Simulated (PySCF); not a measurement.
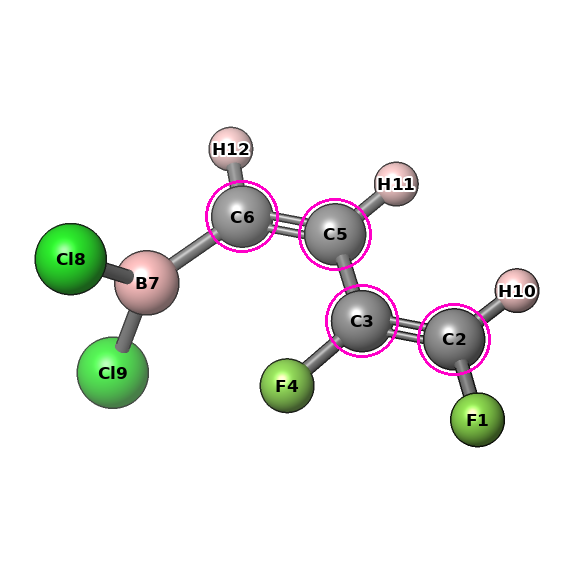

Atoms fade into the background with distance from the viewer. Circles mark the stereogenic atoms. The computed structure is the end point of a GFN2-xTB optimisation. No frequency run is at hand to confirm it as a minimum.

Assign CIP descriptors.

Answer. C2=C3: Z; C5=C6: Z.

Give a SMILES with the stereochemistry.

Answer. F/C=C(F)/C=C\B(Cl)Cl

Time and hardware: the TDDFT CAM-B3LYP/def2-SVPD run behind this (12 atoms in its input) took 45 s on one thread of Arm Neoverse V2, with a peak memory of 1 GiB. The host was shared, so the time is rough.
